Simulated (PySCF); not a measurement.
# Geometry relaxation, with input and output: CH$_{8}$FNSi

System: CH$_{8}$FNSi, SMILES F[SiH3].CN.
Method: PBE0-D3(BJ)/def2-SVPD geometry optimisation, gas phase (PySCF 2.14.0).

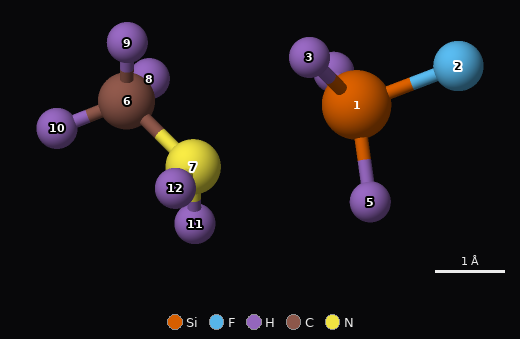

**Figure 1.** The structure as given in the input (ball-and-stick view, seen at a tilt; atoms are numbered from 1 in the order of the input). Bond lengths as drawn: C–H 1.08 to 1.10 Å, C–N 1.46 Å, F–Si 1.60 Å, H–N 1.02 Å and H–Si 1.44 to 1.49 Å.

The input
```
{"job": {"xc": "PBE0", "basis": "def2-SVPD", "d3": "d3bj", "grid": 2, "kind": "geom", "shake": 0.01}, "charge": 0, "multiplicity": 1, "parts": [{"atoms": "0-4", "charge": 0, "multiplicity": 1}, {"atoms": "5-11", "charge": 0, "multiplicity": 1}]}
Si    -0.547888    -0.039664    -0.143035
F      1.052631    -0.031429    -0.121899
H     -0.836901     1.362429    -0.547071
H     -0.794152    -1.033961    -1.152074
H     -0.864664    -0.370689     1.224381
C     -3.701348     0.062235    -1.488678
N     -3.106682     0.015901    -0.155289
H     -3.358038    -0.820904    -2.037839
H     -3.322920     0.942758    -1.985356
H     -4.796570     0.085402    -1.477041
H     -3.437270    -0.808701     0.354387
H     -3.382986     0.835212     0.386387
```

The first line tells a small driver script what to run in PySCF; the rest is the geometry in Å.

Command:
```bash
OMP_NUM_THREADS=1 python <driver script> task.json out
```

Log
```
step   0  E = -486.49075242  max force = 0.044236
step   1  E = -486.49761344  max force = 0.003782
step   2  E = -486.49769449  max force = 0.005538
step   3  E = -486.49804659  max force = 0.002023
step   4  E = -486.49810706  max force = 0.001028
step   5  E = -486.49814117  max force = 0.000791
step   6  E = -486.49818723  max force = 0.001483
step   7  E = -486.49822549  max force = 0.002066
step   8  E = -486.49824788  max force = 0.001350
step   9  E = -486.49826807  max force = 0.000376
step  10  E = -486.49827282  max force = 0.000405
optimisation converged
```

Trajectory as extended XYZ (Å, eV, eV/Å), 11 frames, from step=0 to step=10
```
12
Properties=species:S:1:pos:R:3:forces:R:3 step=0 energy=-13238.08766
Si   -0.5479   -0.0397   -0.1430   -1.6448   1.0379  -0.2418
F     1.0526   -0.0314   -0.1219    2.2747  -0.0074   0.0859
H    -0.8369    1.3624   -0.5471   -0.1594   0.0553  -0.0197
H    -0.7942   -1.0340   -1.1521   -0.4711  -0.7487  -0.6815
H    -0.8647   -0.3707    1.2244   -0.3393  -0.2578   0.8741
C    -3.7014    0.0622   -1.4887    0.2625  -0.4545   0.6138
N    -3.1067    0.0159   -0.1553   -0.0383  -0.2358   0.1700
H    -3.3580   -0.8209   -2.0378   -0.0615  -0.0220  -0.1709
H    -3.3229    0.9428   -1.9854    0.1371   0.4894  -0.4416
H    -4.7966    0.0854   -1.4770   -0.1999   0.0094  -0.0855
H    -3.4373   -0.8087    0.3544    0.1399   0.3185  -0.0917
H    -3.3830    0.8352    0.3864    0.1001  -0.1843  -0.0112
12
Properties=species:S:1:pos:R:3:forces:R:3 step=1 energy=-13238.27436
Si   -0.6660    0.0057   -0.1405   -0.1945  -0.0946  -0.0244
F     1.0060   -0.0051   -0.1179   -0.0125   0.0339  -0.0147
H    -0.9387    1.4109   -0.5520    0.0166   0.0300  -0.0116
H    -0.9484   -1.0423   -1.1514    0.1300  -0.1032  -0.1212
H    -0.9602   -0.3456    1.2725    0.0475   0.0105   0.1231
C    -3.5978    0.0449   -1.4884   -0.0201   0.0321  -0.0747
N    -2.9998   -0.0334   -0.1646    0.0178   0.1765   0.0140
H    -3.2801   -0.8236   -2.0795    0.0082  -0.0113   0.0100
H    -3.2272    0.9433   -2.0007    0.0077  -0.0069   0.0238
H    -4.6995    0.0788   -1.4767    0.0347  -0.0021   0.0105
H    -3.3189   -0.8583    0.3332    0.0279  -0.0775   0.0377
H    -3.2599    0.7683    0.4028   -0.0634   0.0127   0.0275
12
Properties=species:S:1:pos:R:3:forces:R:3 step=2 energy=-13238.27656
Si   -0.6867   -0.0288   -0.1514   -0.1301   0.2848   0.0976
F     0.9846    0.0081   -0.1222    0.0906  -0.0420  -0.0170
H    -0.9638    1.3773   -0.5686    0.0736  -0.0066  -0.0364
H    -0.9007   -1.0902   -1.1726   -0.1102  -0.0347   0.0021
H    -0.9538   -0.3699    1.2754    0.0034  -0.0312   0.0056
C    -3.5896    0.0654   -1.4813   -0.0421   0.0112  -0.0436
N    -3.0051    0.0106   -0.1489    0.0709  -0.2498  -0.0603
H    -3.2575   -0.8070   -2.0596    0.0077   0.0115   0.0341
H    -3.2235    0.9623   -1.9978    0.0126   0.0098   0.0056
H    -4.6909    0.0862   -1.4787    0.0110   0.0082   0.0020
H    -3.3019   -0.8251    0.3491   -0.0335   0.0154  -0.0116
H    -3.2961    0.8054    0.4136    0.0461   0.0233   0.0219
12
Properties=species:S:1:pos:R:3:forces:R:3 step=3 energy=-13238.28614
Si   -0.6966   -0.0116   -0.1458   -0.1040   0.0252   0.0088
F     0.9764    0.0033   -0.1264    0.0774  -0.0067  -0.0034
H    -0.9524    1.3951   -0.5704   -0.0015   0.0085  -0.0152
H    -0.9250   -1.0776   -1.1634   -0.0262  -0.0057   0.0113
H    -0.9555   -0.3534    1.2833   -0.0010   0.0059   0.0025
C    -3.5854    0.0598   -1.4845   -0.0137  -0.0025  -0.0386
N    -2.9960   -0.0131   -0.1551    0.0346  -0.0153   0.0129
H    -3.2590   -0.8104   -2.0682    0.0046   0.0035   0.0005
H    -3.2148    0.9590   -1.9941    0.0128   0.0013   0.0111
H    -4.6863    0.0874   -1.4783    0.0113   0.0035   0.0116
H    -3.3000   -0.8489    0.3380   -0.0018  -0.0036  -0.0096
H    -3.2775    0.7810    0.4148    0.0076  -0.0142   0.0079
12
Properties=species:S:1:pos:R:3:forces:R:3 step=4 energy=-13238.28779
Si   -0.7135   -0.0078   -0.1454   -0.0529  -0.0270  -0.0146
F     0.9619    0.0026   -0.1318    0.0390   0.0036  -0.0020
H    -0.9635    1.3976   -0.5800    0.0058   0.0075  -0.0095
H    -0.9442   -1.0816   -1.1556    0.0215  -0.0069   0.0063
H    -0.9635   -0.3410    1.2879    0.0132   0.0129   0.0082
C    -3.5719    0.0618   -1.4843   -0.0134   0.0036  -0.0228
N    -2.9802   -0.0219   -0.1557   -0.0422   0.0183   0.0162
H    -3.2483   -0.8051   -2.0744    0.0071   0.0036   0.0012
H    -3.1998    0.9642   -1.9867    0.0107   0.0029   0.0059
H    -4.6725    0.0916   -1.4739    0.0120   0.0032   0.0090
H    -3.2853   -0.8619    0.3295    0.0074  -0.0109  -0.0033
H    -3.2634    0.7664    0.4216   -0.0082  -0.0108   0.0054
12
Properties=species:S:1:pos:R:3:forces:R:3 step=5 energy=-13238.28872
Si   -0.7183   -0.0070   -0.1472    0.0017  -0.0407   0.0099
F     0.9587    0.0032   -0.1367    0.0158   0.0081  -0.0054
H    -0.9635    1.3966   -0.5931   -0.0213  -0.0117  -0.0039
H    -0.9447   -1.0901   -1.1490    0.0059   0.0024   0.0102
H    -0.9599   -0.3287    1.2908    0.0029   0.0152  -0.0040
C    -3.5681    0.0663   -1.4837   -0.0116  -0.0003   0.0093
N    -2.9846   -0.0288   -0.1517   -0.0010   0.0340  -0.0062
H    -3.2419   -0.7969   -2.0776    0.0023   0.0050  -0.0017
H    -3.1907    0.9719   -1.9762    0.0041   0.0020   0.0044
H    -4.6681    0.0978   -1.4766   -0.0017   0.0041  -0.0085
H    -3.2895   -0.8743    0.3240    0.0127  -0.0095  -0.0050
H    -3.2715    0.7534    0.4320   -0.0098  -0.0086   0.0011
12
Properties=species:S:1:pos:R:3:forces:R:3 step=6 energy=-13238.28997
Si   -0.7236   -0.0112   -0.1444    0.0763   0.0025  -0.0275
F     0.9562    0.0071   -0.1474   -0.0427   0.0049   0.0033
H    -0.9754    1.3841   -0.6147   -0.0132  -0.0222   0.0053
H    -0.9470   -1.1125   -1.1268   -0.0036  -0.0022   0.0154
H    -0.9492   -0.3066    1.3019   -0.0269   0.0080  -0.0141
C    -3.5638    0.0792   -1.4854    0.0291  -0.0055   0.0442
N    -2.9887   -0.0366   -0.1512    0.0241   0.0057   0.0238
H    -3.2329   -0.7759   -2.0881   -0.0075   0.0051  -0.0143
H    -3.1792    0.9913   -1.9598   -0.0094   0.0044  -0.0072
H    -4.6632    0.1122   -1.4841   -0.0148   0.0037  -0.0164
H    -3.2873   -0.8942    0.3070   -0.0018  -0.0011  -0.0089
H    -3.2835    0.7318    0.4466   -0.0097  -0.0033  -0.0036
12
Properties=species:S:1:pos:R:3:forces:R:3 step=7 energy=-13238.29101
Si   -0.7261   -0.0152   -0.1483    0.1062   0.0245   0.0222
F     0.9553    0.0124   -0.1554   -0.0953   0.0011   0.0005
H    -0.9888    1.3679   -0.6461   -0.0008  -0.0130  -0.0025
H    -0.9470   -1.1382   -1.1052   -0.0100  -0.0080   0.0054
H    -0.9519   -0.2792    1.3035    0.0018  -0.0031  -0.0049
C    -3.5560    0.0938   -1.4808    0.0192  -0.0063   0.0481
N    -2.9904   -0.0474   -0.1443    0.0132  -0.0073  -0.0441
H    -3.2216   -0.7501   -2.0971   -0.0078   0.0020  -0.0109
H    -3.1658    1.0136   -1.9355   -0.0131   0.0061  -0.0039
H    -4.6554    0.1288   -1.4881   -0.0147   0.0007  -0.0122
H    -3.2857   -0.9177    0.2912   -0.0027  -0.0002  -0.0003
H    -3.2963    0.7052    0.4676    0.0039   0.0033   0.0024
12
Properties=species:S:1:pos:R:3:forces:R:3 step=8 energy=-13238.29162
Si   -0.7238   -0.0166   -0.1469    0.0694   0.0202   0.0013
F     0.9561    0.0155   -0.1554   -0.0638  -0.0009   0.0041
H    -0.9913    1.3607   -0.6559    0.0032  -0.0010  -0.0049
H    -0.9447   -1.1484   -1.0932   -0.0039  -0.0093   0.0025
H    -0.9504   -0.2693    1.3063   -0.0025  -0.0048   0.0023
C    -3.5576    0.0992   -1.4806    0.0149   0.0004   0.0171
N    -2.9896   -0.0517   -0.1467    0.0018  -0.0118  -0.0203
H    -3.2241   -0.7392   -2.1052   -0.0036   0.0021  -0.0035
H    -3.1693    1.0229   -1.9293   -0.0105   0.0048  -0.0009
H    -4.6572    0.1338   -1.4877   -0.0063  -0.0026  -0.0008
H    -3.2833   -0.9260    0.2819   -0.0025   0.0012   0.0023
H    -3.2965    0.6953    0.4717    0.0037   0.0017   0.0007
12
Properties=species:S:1:pos:R:3:forces:R:3 step=9 energy=-13238.29217
Si   -0.7199   -0.0178   -0.1466   -0.0060   0.0029  -0.0066
F     0.9568    0.0196   -0.1520    0.0029  -0.0006   0.0044
H    -0.9922    1.3516   -0.6732    0.0043   0.0041  -0.0055
H    -0.9388   -1.1636   -1.0770    0.0027  -0.0029  -0.0010
H    -0.9516   -0.2549    1.3084   -0.0008  -0.0022   0.0045
C    -3.5608    0.1068   -1.4794   -0.0039   0.0045  -0.0193
N    -2.9877   -0.0585   -0.1504   -0.0043  -0.0061   0.0076
H    -3.2287   -0.7227   -2.1167    0.0032   0.0017   0.0020
H    -3.1782    1.0372   -1.9193   -0.0040   0.0015   0.0048
H    -4.6609    0.1387   -1.4833    0.0025  -0.0060   0.0070
H    -3.2787   -0.9381    0.2692    0.0004   0.0024   0.0019
H    -3.2945    0.6805    0.4775    0.0031   0.0008   0.0001
12
Properties=species:S:1:pos:R:3:forces:R:3 step=10 energy=-13238.29230
Si   -0.7191   -0.0181   -0.1472   -0.0208  -0.0016  -0.0025
F     0.9570    0.0205   -0.1495    0.0179  -0.0003   0.0028
H    -0.9911    1.3490   -0.6804    0.0024   0.0018  -0.0038
H    -0.9361   -1.1683   -1.0727    0.0022   0.0003  -0.0014
H    -0.9529   -0.2501    1.3086    0.0003  -0.0001   0.0017
C    -3.5625    0.1090   -1.4790   -0.0051   0.0045  -0.0144
N    -2.9869   -0.0602   -0.1515   -0.0018  -0.0048   0.0080
H    -3.2294   -0.7171   -2.1203    0.0043   0.0019   0.0019
H    -3.1833    1.0424   -1.9154   -0.0034   0.0009   0.0033
H    -4.6627    0.1379   -1.4805    0.0023  -0.0058   0.0046
H    -3.2762   -0.9415    0.2658    0.0004   0.0020   0.0011
H    -3.2931    0.6763    0.4796    0.0014   0.0012  -0.0015
```

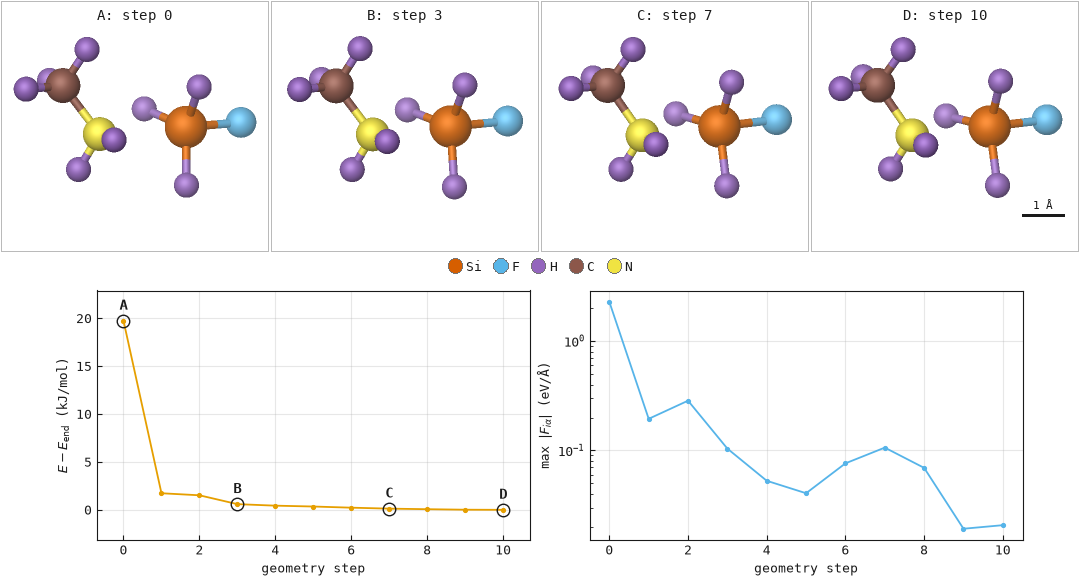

**Figure 2.** Frames of the relaxation (ball-and-stick view, seen at a tilt) above the curves, on which the letters mark them (steps are counted from 0).

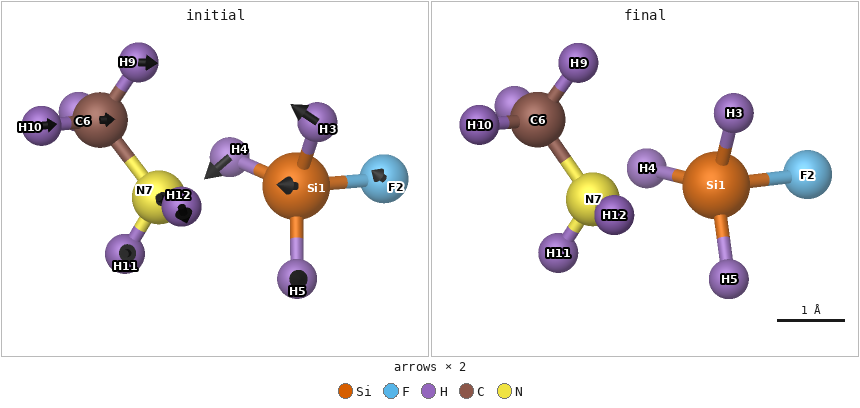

**Figure 3.** Before (left) and after (right) the relaxation, at one scale (ball-and-stick view, seen at a tilt). The black arrows give the displacements, magnified 2 times. Over 10 geometry steps the energy falls by 19.7 kJ/mol. Largest force component: 2.3 eV/Å at the start, 0.021 eV/Å at the end. The largest move after the best rigid fit is that of H4, 0.26 Å. Largest moves by element: H 0.26 Å, Si 0.19 Å, F 0.13 Å, N 0.12 Å, C 0.12 Å. Among the contacts that change: Si1–F2 1.601 → 1.677 Å, Si1–H4 1.438 → 1.492 Å, C6–H9 1.079 → 1.098 Å, N7–H11 1.024 → 1.017 Å. Among the angles that change: F2–Si1–H5 102.0° → 99.3°. (Atoms are counted from 1 in the order of the input.)

Summary

```json
{"quantity": "outcome", "value": "converged"}
{"quantity": "total energy", "value": "−486.498273 hartree"}
{"quantity": "dipole moment", "value": "6.10 D"}
{"quantity": "point group", "value": "C1"}
{"quantity": "hardware", "value": "1 CPU thread, shared host"}
{"quantity": "wall time", "value": "2.3 min"}
{"quantity": "peak memory", "value": "0.76 GiB"}
```

Hardware: one thread of Intel Xeon Platinum 8259CL. The machine was shared with other jobs.
